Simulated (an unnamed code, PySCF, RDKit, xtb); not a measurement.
# Which structure has the formula C2HBeN?

Given the formula C2HBeN and nothing else, which arrangement of the atoms is the most stable in the gas at 298.15 K, and what are its properties?

Plan: many cheap relaxations first (GFN2-xTB), then density-functional screening, relaxation at B3LYP-D3(BJ)/6-311G**, vibrations and a final energy. The numbers are computed, not measured.

6 further runs of the same task are left out: 6 set aside as unsound or not needed.

### 1 Drawing up candidates

A program enumerates the bonding patterns with one Lewis structure each (two rings at most, one unusual centre or charged pair), with their diastereomers. O–O, O–halogen and N–halogen bonds and N–N–N chains are not drawn. That gives 20 candidates.

c034 [C]=[C]1[Be][NH]1; c055 [BeH][N]=C=[C]; c158 [BeH][C]C#N; c200 [BeH][C]C#N (triplet); c226 [CH][Be][C]#N; c286 [CH][C]1=[N][Be]1; c298 N=[C]1[Be][C]1 (triplet); c322 [Be]1[C]2=[C-][N@H+]12; c328 [CH+]1[Be-]2[N]=[C]12; c387 [C]=[C]1[Be][NH]1 (triplet); c439 [Be]1[C]2=N[C@H]12; c449 [C+]1=[C]2[NH][Be-]12; c509 [Be]1[C@@H]2[C-]=[N+]12; c699 [CH][C]1=[N][Be]1 (triplet); c724 [BeH][N]=C=[C] (triplet); c802 [CH][Be][C]#N (triplet); c819 [Be]1[C]C=[N]1; c854 [Be]1[C]2=C[N]12; c881 N=[C]1[Be][C]1; c941 [Be]1[C]C=[N]1 (triplet).

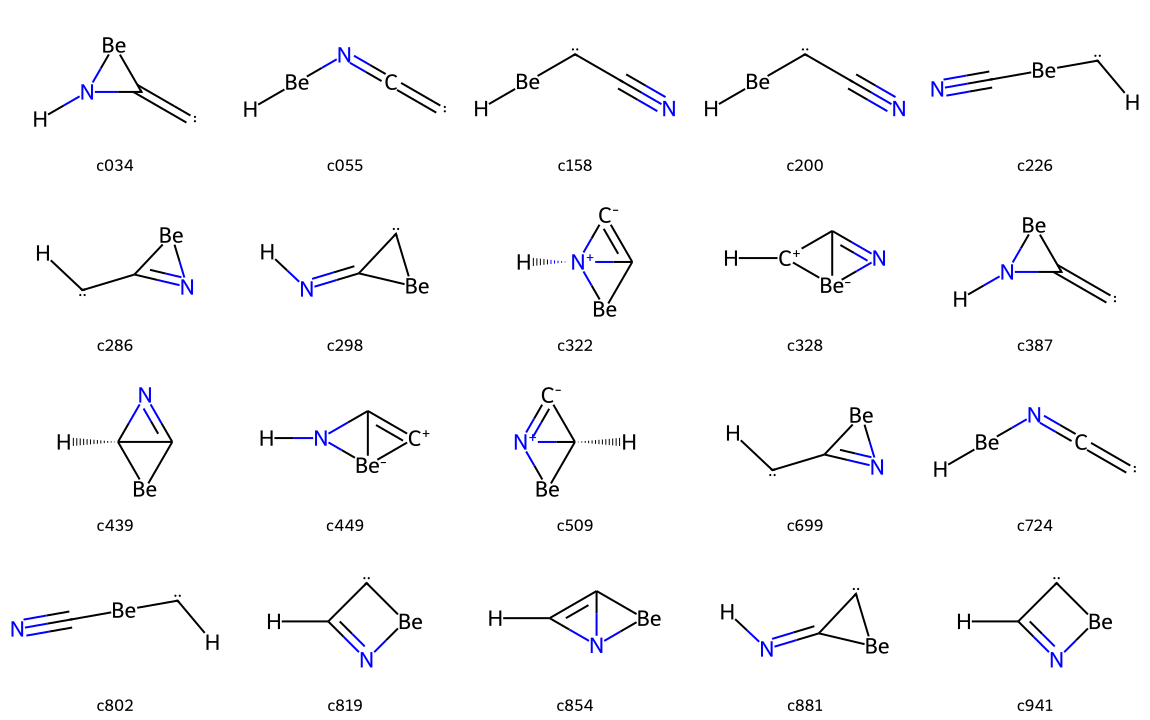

Structural formulas of the candidates.

Candidates are built by distance geometry, with a force field where one applies, in up to four conformers (letters a to d). 10 starts with atoms placed at random are added, to find patterns that the rules miss.

### 2 Search with GFN2-xTB

All 30 starts are relaxed the same way. One of them, c328a (enumerated, embedded by distance geometry and UFF), in full:

start.xyz

```xyz
5
c328a
C      0.368283    -0.822998     2.558334
C      0.700762    -0.596153     1.168641
Be    -0.731277    -0.038609     1.164188
N     -0.484793    -0.267851     1.547471
H      0.656376    -1.220706     3.518508
```

Started as:

```
$ xtb start.xyz --gfn 2 --opt
```

Standard output, shortened:

```text
* xtb version 6.7.1
[...]
          :  # basis functions                  17          :
[...]
          :  # electrons                        16          :
[...]
          :  Hamiltonian                  GFN2-xTB          :
[...]
          :  net charge                          0          :
          :  unpaired electrons                  0          :
[...]
   *** convergence criteria satisfied after 17 iterations ***
[...]
   *** GEOMETRY OPTIMIZATION CONVERGED AFTER 39 ITERATIONS ***
[...]
   *** convergence criteria satisfied after 3 iterations ***
[...]
         ::                     SUMMARY                     ::
         :::::::::::::::::::::::::::::::::::::::::::::::::::::
         :: total energy              -8.195705765899 Eh    ::
         :: gradient norm              0.000229680811 Eh/a0 ::
         :: HOMO-LUMO gap              1.193951009092 eV    ::
         ::.................................................::
         :: SCC energy                -8.316059180676 Eh    ::
         :: -> isotropic ES           -0.023294378103 Eh    ::
         :: -> anisotropic ES          0.000827360127 Eh    ::
         :: -> anisotropic XC         -0.002151171589 Eh    ::
         :: -> dispersion             -0.001786233565 Eh    ::
         :: repulsion energy           0.120353414777 Eh    ::
         :: add. restraining           0.000000000000 Eh    ::
         :: total charge               0.000000000000 e     ::
         :::::::::::::::::::::::::::::::::::::::::::::::::::::
[...]
         8        2.0000           -0.3234434              -8.8013 (HOMO)
         9                         -0.2795665              -7.6074 (LUMO)
[...]
          | TOTAL ENERGY               -8.195705765899 Eh   |
          | GRADIENT NORM               0.000229680811 Eh/α |
          | HOMO-LUMO GAP               1.193951009092 eV   |
           -------------------------------------------------
[...]
```

### 3 What the search left

27 of the 30 relaxations converged; 5 ended on a minimum already found. 22 distinct structures remain:

| label | start | SMILES after | spin | energy (kcal/mol) | note |
| --- | --- | --- | --- | --- | --- |
| c286a | drawn | [Be][N][C][CH] ‡ | singlet | 0.0 | bonds changed |
| c881a | drawn and random | [Be][C][C][NH] ‡ | singlet | 17.2 | bonds changed |
| c226a | drawn and random | [Be][CH][C][N] ‡ | singlet | 17.4 | bonds changed |
| c158a | drawn | [BeH][C][C][N] ‡ | singlet | 25.2 |  |
| c200a | drawn | [BeH][C][C][N] ‡ | triplet | 26.7 |  |
| c055a | drawn | [BeH][N]=C=[C] | singlet | 30.1 |  |
| c724a | drawn | [BeH][N]=C=[C] | triplet | 31.7 |  |
| c509a | drawn | [BeH][C]1[C][N]1 ‡ | singlet | 33.9 | bonds changed |
| c699a | drawn | [Be][N][C][CH] ‡ | triplet | 39.6 | bonds changed |
| c403 | random | [C]1[BeH]2[N][C]12 ‡ | singlet | 42.1 |  |
| c328a | drawn and random | [Be]1[C][CH][N]1 ‡ | singlet | 42.6 | bonds changed |
| c678 | random | [Be]1[C@@H]2[C-]=[N+]12 | singlet | 44.3 |  |
| c819a | drawn | [Be]1[C][CH][N]1 ‡ | singlet | 46.2 |  |
| c772 | random | [Be][CH][N][C] ‡ | singlet | 46.8 |  |
| c098 | random | [C]1[BeH]2[C][N]12 ‡ | singlet | 51.5 |  |
| c034a | drawn | [C]=[C]1[Be][NH]1 | singlet | 53.0 |  |
| c298a | drawn | [Be][C][C][NH] ‡ | triplet | 59.4 | bonds changed |
| c449a | drawn | [Be]1[C]2=[C-][N@H+]12 | singlet | 64.4 | bonds changed |
| c941a | drawn | [Be]1[C][CH][N]1 ‡ | triplet | 69.8 |  |
| c802a | drawn | [CH][Be][C]#N | triplet | 75.8 |  |
| c387a | drawn | [C]=[C]1[Be][NH]1 | triplet | 76.3 |  |
| c166 | random | [Be]1[C][NH][C]1 ‡ | singlet | 93.4 |  |

‡ marks the bonded skeleton alone, with all bonds drawn single: no Lewis structure was assigned that passes a check against the bond lengths.

GFN2-xTB has no spin polarisation, so it can't rank spin states and is rough for open shells.

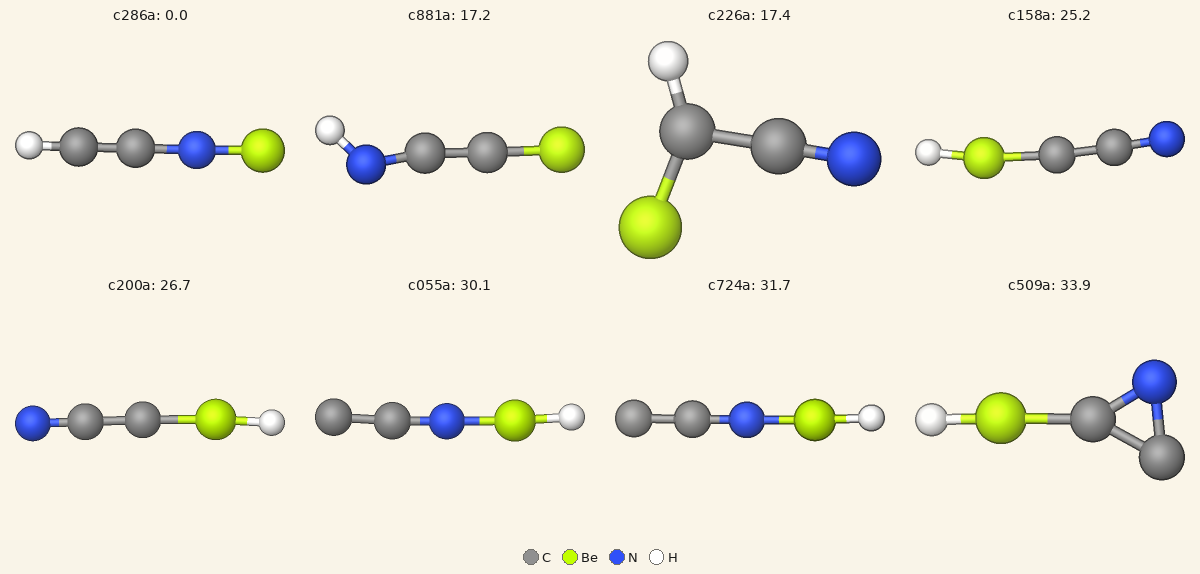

The 8 lowest minima that did not fall apart, with their GFN2-xTB energies in kcal/mol.

### 4 Single points on the low minima

A choice of the minima (the low ones first, few conformers of a pattern, up to a cap) and the lowest that fell apart get a single point at r2SCAN-D4/def2-SVP on the tight-binding geometry, and one at HF/STO-3G for comparison. The lowest singlets are also tried as triplets at the same geometry (label ending in t). The first, c286a:

input.yaml

```yaml
crystal:
  periodic: [false, false, false]
  atoms:
    - {symbol: C, position_ang: [0.155722, -0.426014, 3.284793]}
    - {symbol: C, position_ang: [0.089627, -0.591202, 2.092381]}
    - {symbol: Be, position_ang: [-0.029231, -0.974724, -0.569453]}
    - {symbol: N, position_ang: [0.028565, -0.761236, 0.807342]}
    - {symbol: H, position_ang: [0.190230, -0.290739, 4.321378]}
basis:
  gaussian: {orbitals: def2-SVP}
hamiltonian: {xc: r2scan, dispersion: d4}
scf: {lower_state_search: off}
```

Started as:

```
$ dft run input.yaml --threads 1 --pin off --max-ram 2610MiB --events-out events.jsonl --progress --plain --runs-dir runs
```

Standard output, shortened:

```text
Warning: RAYON_NUM_THREADS=1 ignored (pool sized by the plan → 1); use --threads N
Functional definition: r2SCAN
  name "r2SCAN"
[...]
680 factors; their error is unknown
[...]
mean field -3971.45706045 eV, -145.9483550213 hartree, gradient 4.8e-6 eV, S^2 0.000000; 0 other end points of the search recorded, 0 dependent functions left out
reference -3971.45707127 eV, -145.9483554188 hartree; 12, 12 occupied and 44, 44 virtual orbitals, 680 factors
Total energy: -3971.47968561 eV, -145.9491864806 hartree
Checks for a lower state left out: stability, starts, cluster_reference, orbital_swaps, neighbouring_geometries, increment
```

Run time: 2.8 s. Hardware: 1 thread of Intel Xeon at 2.50GHz (Skylake/Cascade Lake), shared host.

Relative energies in kcal/mol, each column from its lowest structure that stays in one piece:

| label | SMILES | spin | GFN2-xTB | HF/STO-3G | r2SCAN-D4/def2-SVP |
| --- | --- | --- | --- | --- | --- |
| c200a | [BeH][C][C][N] ‡ | triplet | 26.7 | 0.0 | 0.0 |
| c699a | [Be][N][C][CH] ‡ | triplet | 39.6 | 40.1 | 6.3 |
| c226at | [Be][CH][C][N] ‡ | triplet | – | – | 9.0 |
| c724a | [BeH][N]=C=[C] | triplet | 31.7 | 48.4 | 18.6 |
| c881at | [Be][C][C][NH] ‡ | triplet | – | – | 19.2 |
| c286a | [Be][N][C][CH] ‡ | singlet | 0.0 | 79.6 | 23.3 |
| c226a | [Be][CH][C][N] ‡ | singlet | 17.4 | 86.9 | 24.3 |
| c881a | [Be][C][C][NH] ‡ | singlet | 17.2 | 121.7 | 28.3 |
| c158a | [BeH][C][C][N] ‡ | singlet | 25.2 | 64.6 | 31.7 |

‡ marks the bonded skeleton alone, with all bonds drawn single: no Lewis structure was assigned that passes a check against the bond lengths.

### 5 Refinement at B3LYP-D3(BJ)/6-311G**

5 candidates are relaxed at B3LYP-D3(BJ)/6-311G** (chosen among the lowest in one piece). The first, c200a:

input.yaml

```yaml
crystal:
  periodic: [false, false, false]
  atoms:
    - {symbol: C, position_ang: [0.135065, -0.503620, 1.855360]}
    - {symbol: C, position_ang: [0.705588, -0.103327, 0.757054]}
    - {symbol: Be, position_ang: [-0.556845, -1.064190, 3.245506]}
    - {symbol: N, position_ang: [1.225779, 0.262531, -0.247879]}
    - {symbol: H, position_ang: [-1.030652, -1.560883, 4.314913]}
basis:
  gaussian:
    orbitals: 6-311G_st__st_.json
magnetization:
  spin_polarized: true
  initial_magnetization: 2
hamiltonian:
  xc: {name: B3LYP}
  dispersion: d3bj
relax:
  f_tol: 0.003
```

The basis set 6-311G** is read from a file made from the Basis Set Exchange's data (not shown).

Started as:

```
$ dft run input.yaml --threads 1 --pin off --max-ram 2610MiB --events-out events.jsonl --progress --plain --runs-dir runs
```

Standard output, shortened:

```text
Warning: RAYON_NUM_THREADS=1 ignored (pool sized by the plan → 1); use --threads N
[...]
Functional definition: B3LYP
  name "B3LYP"
[...]
654 factors; their error is unknown
[...]
mean field -3979.25829331 eV, -146.2350450412 hartree, gradient 5.7e-5 eV, S^2 2.043102; 0 other end points of the search recorded, 0 dependent functions left out
[...]
reference -3979.25852480 eV, -146.2350535481 hartree; 13, 11 occupied and 65, 67 virtual orbitals, 654 factors
[...]
Atom 0 at     0.156696    -0.541532     1.859220 Å, force     0.000377    -0.001930     0.000936 eV/Å
Atom 1 at     0.709345    -0.102760     0.749729 Å, force    -0.000060    -0.000117     0.000622 eV/Å
Atom 2 at    -0.523902    -1.088106     3.230938 Å, force     0.000453    -0.000161    -0.000400 eV/Å
Atom 3 at     1.211970     0.295688    -0.258682 Å, force    -0.000282     0.001158    -0.000861 eV/Å
Atom 4 at    -1.075174    -1.532779     4.343748 Å, force    -0.000487     0.001051    -0.000298 eV/Å
Dipole moment:    -0.177831    -0.140401     0.356280 e Å
```

It took 40 s on 1 thread of Intel Xeon at 2.50GHz (Skylake/Cascade Lake), shared host.

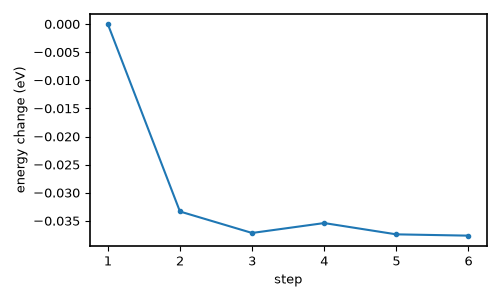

Energy along the run, all evaluated steps.

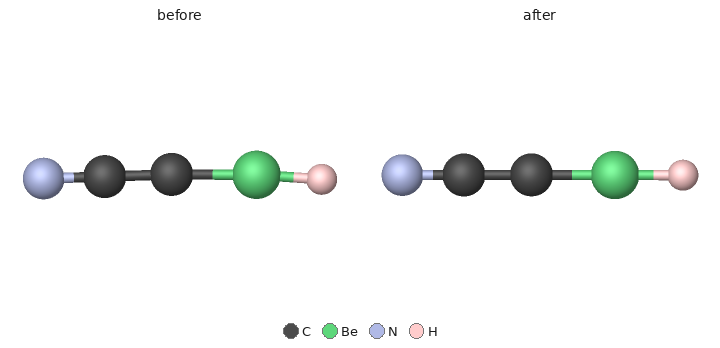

Before and after, at one scale.

After the run. Bond lengths: C1–C2 1.315 Å, C1–Be3 1.626 Å, C2–N4 1.195 Å, Be3–H5 1.319 Å. Angles: C1–C2–N4 180.0°, C2–C1–Be3 179.8°, C1–Be3–H5 179.9°.

### 6 Ranking at B3LYP-D3(BJ)/6-311G**

| label | spin | r2SCAN-D4/def2-SVP (kcal/mol) | B3LYP-D3(BJ)/6-311G**, relaxed (kcal/mol) | time |
| --- | --- | --- | --- | --- |
| c200a | triplet | 0.0 | 0.0 | 40 s |
| c226at | triplet | 9.0 | 3.9 | 55 s |
| c699a | triplet | 6.3 | 8.9 | 5.6 min |
| c724a | triplet | 18.6 | 15.2 | 35 s |
| c881at | triplet | 19.2 | 19.6 | 48 s |

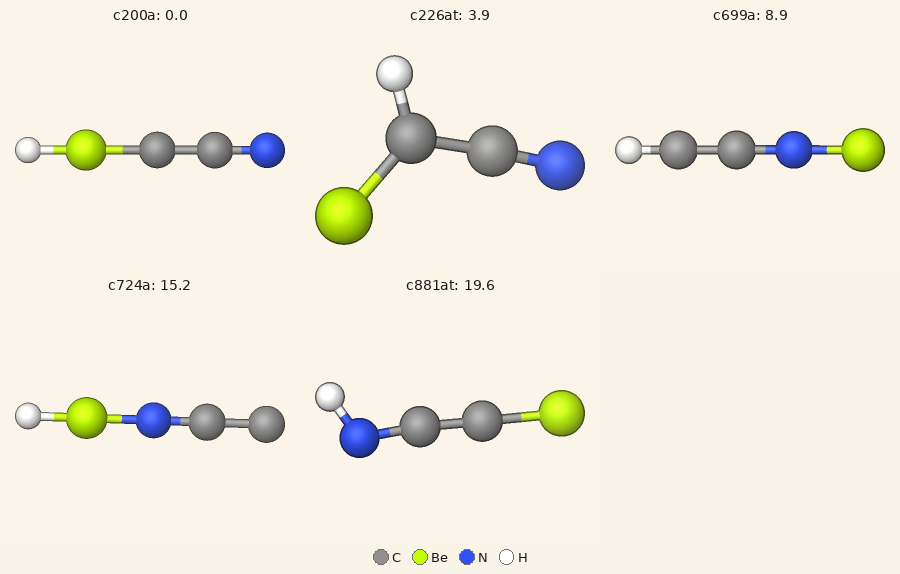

The relaxed structures, with energies at B3LYP-D3(BJ)/6-311G** in kcal/mol.

### 7 Harmonic analysis of the finalists

The lowest few in one piece go on as finalists (c724a, c881at drop out). Harmonic vibrations at B3LYP-D3(BJ)/6-311G** test each finalist and give the zero-point energy and the thermal terms. The first, c200a:

input.yaml

```yaml
crystal:
  periodic: [false, false, false]
  atoms:
    - {symbol: C, position_ang: [0.000000, 0.000000, -0.149205]}
    - {symbol: C, position_ang: [0.000000, 0.000000, -1.464084]}
    - {symbol: Be, position_ang: [0.000000, 0.000000, 1.476699]}
    - {symbol: N, position_ang: [0.000000, 0.000000, -2.659190]}
    - {symbol: H, position_ang: [0.000000, 0.000000, 2.795779]}
basis:
  gaussian:
    orbitals: 6-311G_st__st_.json
magnetization:
  spin_polarized: true
  initial_magnetization: 2
hamiltonian:
  xc: {name: B3LYP}
  dispersion: d3bj
scf:
  lower_state_search: off
phonons: {}
```

The basis set 6-311G** is read from a file made from the Basis Set Exchange's data (not shown).

Started as:

```
$ dft run input.yaml --threads 1 --pin off --max-ram 2610MiB --events-out events.jsonl --progress --plain --runs-dir runs
```

Standard output, shortened:

```text
Warning: RAYON_NUM_THREADS=1 ignored (pool sized by the plan → 1); use --threads N
[... 2 set-up lines as earlier in the session ...]
[...]
654 factors; their error is unknown
[...]
mean field -3979.29606978 eV, -146.2364333007 hartree, gradient 2.6e-6 eV, S^2 2.044471; 0 other end points of the search recorded, 0 dependent functions left out
[...]
reference -3979.29630180 eV, -146.2364418271 hartree; 13, 11 occupied and 65, 67 virtual orbitals, 654 factors
[...]
Atom 3 at     0.000000     0.000000    -2.659190 Å, force    -0.000000     0.000000    -0.001252 eV/Å
Atom 4 at     0.000000     0.000000     2.795779 Å, force    -0.000000     0.000000    -0.000341 eV/Å
Dipole moment:    -0.000000     0.000000     0.422220 e Å
Vibrations: 152.85 152.85 478.91 478.91 551.79 551.79 737.94 1408.41 1807.54 2206.77 cm⁻¹, zero-point energy 0.528653 eV
Checks for a lower state left out: stability, starts, cluster_reference, orbital_swaps, neighbouring_geometries, increment
```

Wall time 94 s (1 thread of Intel Xeon at 2.50GHz (Skylake/Cascade Lake), shared host).

### 8 c699a is a saddle point: moving off it

The lowest mode of c699a is imaginary, 234i cm⁻¹. The structure is pushed 0.25 Å along it and relaxed again.

input.yaml

```yaml
crystal:
  periodic: [false, false, false]
  atoms:
    - {symbol: C, position_ang: [0.045928, 0.008393, -1.334298]}
    - {symbol: C, position_ang: [-0.020774, 0.003245, -0.075648]}
    - {symbol: Be, position_ang: [-0.000265, 0.002005, 2.648992]}
    - {symbol: "N", position_ang: [0.007401, -0.005127, 1.153564]}
    - {symbol: H, position_ang: [-0.249917, -0.004100, -2.401351]}
basis:
  gaussian:
    orbitals: 6-311G_st__st_.json
magnetization:
  spin_polarized: true
  initial_magnetization: 2
hamiltonian:
  xc: {name: B3LYP}
  dispersion: d3bj
relax:
  f_tol: 0.003
```

The basis set 6-311G** is read from a file made from the Basis Set Exchange's data (not shown).

Started as:

```
$ dft run input.yaml --threads 1 --pin off --max-ram 2610MiB --events-out events.jsonl --progress --plain --runs-dir runs
```

Standard output, shortened:

```text
Warning: RAYON_NUM_THREADS=1 ignored (pool sized by the plan → 1); use --threads N
[...]
[... 2 set-up lines as earlier in the session ...]
[...]
654 factors; their error is unknown
[...]
mean field -3978.85296900 eV, -146.2201496474 hartree, gradient 2.3e-7 eV, S^2 2.011841; 2 other end points of the search recorded, 0 dependent functions left out
[...]
reference -3978.85318089 eV, -146.2201574342 hartree; 13, 11 occupied and 65, 67 virtual orbitals, 654 factors
[...]
Atom 0 at     0.148301     0.011979    -1.355952 Å, force     0.000144     0.000019     0.000019 eV/Å
Atom 1 at    -0.004309     0.002855    -0.094397 Å, force    -0.000184    -0.000002    -0.000029 eV/Å
Atom 2 at    -0.028313    -0.002957     2.621021 Å, force     0.000138     0.000041     0.001002 eV/Å
Atom 3 at    -0.000188     0.000958     1.129884 Å, force    -0.000107    -0.000063    -0.000793 eV/Å
Atom 4 at    -0.333117    -0.008420    -2.309296 Å, force     0.000009     0.000005    -0.000200 eV/Å
Dipole moment:    -0.171325    -0.007693    -0.086765 e Å
```

Wall time 1.9 min (1 thread of Intel Xeon at 2.50GHz (Skylake/Cascade Lake), shared host).

The energy changes by -0.36 kcal/mol.

### 9 Thermal terms of the finalists

At 298.15 K and 1 atm, ideal gas, rigid rotor and harmonic oscillator:

| label | SMILES | spin | point group | lowest mode (cm⁻¹) | zero-point (kcal/mol) | G − E (kcal/mol) |
| --- | --- | --- | --- | --- | --- | --- |
| c200a | [BeH][C]C#N | triplet | C∞v | 153 | 12.2 | -3.5 |
| c226at | [Be][CH][C][N] ‡ | triplet | Cs | 176 | 14.3 | -2.5 |
| c699a | [Be][N][C][CH] ‡ | triplet | Cs | 129 | 13.5 | -2.8 |

‡ marks the bonded skeleton alone, with all bonds drawn single: no Lewis structure was assigned that passes a check against the bond lengths.

### 10 Last filter: a higher level

Each finalist gets a single point at CCSD(T)/def2-TZVPP.

c200a, CCSD(T)/def2-TZVPP:

input.yaml

```yaml
basis:
  gaussian: {orbitals: def2-TZVPP}
crystal:
  periodic: [false, false, false]
  atoms:
    - {symbol: C, position_ang: [0.000000, 0.000000, -0.149205]}
    - {symbol: C, position_ang: [0.000000, 0.000000, -1.464084]}
    - {symbol: Be, position_ang: [0.000000, 0.000000, 1.476699]}
    - {symbol: "N", position_ang: [0.000000, 0.000000, -2.659190]}
    - {symbol: H, position_ang: [0.000000, 0.000000, 2.795779]}
magnetization: {spin_polarized: true, initial_magnetization: 2}
correlation: {method: ccsd_t, frozen_orbitals: {"N": 1, H: 0, Be: 0, C: 1}}
scf: {omitted_lower_state_checks: [cluster_reference]}
```

Started as:

```
$ dft run input.yaml --threads 1 --pin off --max-ram 2610MiB --events-out events.jsonl --progress --plain --runs-dir runs
```

Standard output, shortened:

```text
Warning: RAYON_NUM_THREADS=1 ignored (pool sized by the plan → 1); use --threads N
Functional definition: HF
  name "HF"
[...]
817 factors; integrals over basis functions are off by at most 1.3e-3 eV
[...]
mean field -3956.30876412 eV, -145.3916653990 hartree, gradient 3.9e-6 eV, S^2 2.342885; 0 other end points of the search recorded, 0 dependent functions left out
3 core orbitals not correlated: weight in the atoms' cores, before any rotation towards them, 1.000 or more for the frozen orbitals, at most 0.000 for the correlated occupied ones
reference -3956.30876412 eV, -145.3916653990 hartree; 10, 8 occupied and 113, 115 virtual orbitals, 817 factors
second order -12.59133322 eV of doubles, -0.00000000 eV of singles
cycle   1  -13.13900835 eV  change   -5.5e-1 eV  update   1.2e-1
[...]
cycle  12  -13.99350585 eV  change    8.6e-6 eV  update   1.6e-5
perturbative correction -0.65428303 eV, -0.0240444580 hartree
Total energy: -3970.95655300 eV, -145.9299617117 hartree
Checks for a lower state left out: cluster_reference
```

Run time: 51 s. Hardware: 1 thread of Intel Xeon at 2.50GHz (Skylake/Cascade Lake), shared host; peak memory 0.87 GiB.

[end of part 1 of 2]
